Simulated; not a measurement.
## Single-point calculation of WO (part 1 of 3)

System: WO (P6₃/mmc, 4 atoms in the cell).
Method: DFT PBE+U, scalar-relativistic, plane waves, PAW, Ueff = 6.2 eV on W d.

The structure was built on a prototype by a generator; it need not be a known phase. The run did not end well. It belongs to a series of runs on one base structure; here: volume fm: 0.86 V/V0.

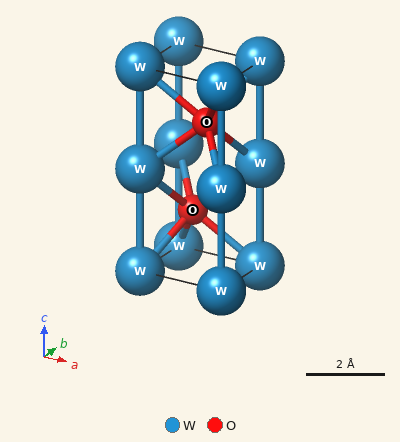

Figure 1. The structure (ball-and-stick view of the cell of the calculation, seen slightly off an axis). An atom can appear more than once, as a periodic image.

### The input
```yaml
crystal:
  lattice:
    - [3.1598870316, 0.0, 0.0]
    - [-1.5799435158, 2.7365424424, 0.0]
    - [0.0, 0.0, 5.4071720772]
  atoms:
    - { symbol: W, position: [0.0, 0.0, 0.0], spin: 1.0 }
    - { symbol: W, position: [0.0, 0.0, 0.5], spin: 1.0 }
    - { symbol: O, position: [0.3333333333, 0.6666666667, 0.25] }
    - { symbol: O, position: [0.6666666667, 0.3333333333, 0.75] }
basis:
  ecutwfc: 420
kpoints:
  mp_grid: { grid: [12, 12, 8] }
hamiltonian:
  xc: pbe
  hubbard: { sites: [{ species: W, l: d, u_eff: 6.2 }] }
scf:
  occupations: { method: gaussian, width: 0.1 }
output:
  forces: true
  stress: true
  eigenvalues: true
  populations: true
magnetization:
  spin_polarized: true
```

Hardware: 1 thread of Intel Xeon (Granite Rapids), 32 GiB of memory available, shared host.

Command:
```bash
dft run input.yaml --threads 1 --pin off --max-ram 2560MiB --backend cpu --events-out ev --progress --plain --runs-dir out
```

### Output
```
W: projections on atomic orbitals take those of the free atom [Kr 4d10 4f14] 5s2 5p6 5d4 6s2, of charge +0.00 (hamiltonian.pseudopotentials.projection_atoms); the dataset's partial waves leave at most 6.5e-5 of an orbital's norm unspanned inside its sphere
O: projections on atomic orbitals take those of the free atom [He] 2s2 2p4, of charge +0.00 (hamiltonian.pseudopotentials.projection_atoms); the dataset's partial waves leave at most 1.9e-8 of an orbital's norm unspanned inside its sphere
Engine: dft, x86_64-unknown-linux-gnu
Pseudopotentials: kind: paw
Pseudopotential: W, paw, valence charge 14, recommended cutoff 420 eV (normal), W.paw
Pseudopotential: O, paw, valence charge 6, recommended cutoff 420 eV (normal), O.paw
Functional definition: PBE
  parameter kappa = 0.804
  parameter beta = 0.06672455060314922
  exchange = pbe_x(kappa = kappa, mu = beta*pi^2/3)
  correlation = pbe_c(beta = beta)
Crystal: 4 atoms, lattice volume = 46.757 Å³
Basis set: ecut = 420 eV, 895 PW (Γ), exchange–correlation on 48×48×80 points (8 copies of the dense FFT grid, shifted against one another)
Bands: 26, of which v1, the nominal top of the filled ones, is band 20 counted from 1 (19 counted from 0)
Symmetry: 24 space group operations
Space group: P63/mmc (ITA 194), of the structure as read, at distance tolerance 3.6e-5 Å
Magnetic group: BNS 194.263 (UNI 1493), of the structure as read, at distance tolerance 3.6e-5 Å
k-points: 95 of 1152
Non-local potential: W, projectors of the file, l = 0: 3, l = 1: 2, l = 2: 2, l = 3: 1
Non-local potential: O, projectors of the file, l = 0: 2, l = 1: 2, l = 2: 1
PAW form: soft (Blöchl's): semilocal exchange-correlation on the pseudo side does not see the compensation charge
PAW one-centre angular grid: W, 590 points (default); XC on 64 Gauss nodes
PAW one-centre angular grid: O, 110 points (default); XC on 64 Gauss nodes
Initial density: superposition of atomic densities (chi_scale 0.1, normalization cell, long waves kept (reshape's long-wave potential 0.00 eV rms))
Starting moments: Σ|m| = 2 μB on 2 of 4 sites
Initial wavefunctions: pseudopotential atomic-orbital guess
Functional: x = pbe(κ = 0.804, μ = 0.2195149727645171), c = pbe(β = 0.06672455060314922)
iter 1 solved again at ethr=1.14e-3 eV; its pass at ethr=3.10e-3 eV (dr2=4.54e-1 eV) is discarded
```

Timing: the PBE+U single point behind this (4 atoms in its input) was stopped at its time limit after 2.8 min of wall time on one thread of Intel Xeon 6975P-C (Granite Rapids). The machine was shared, and the program was a development build.
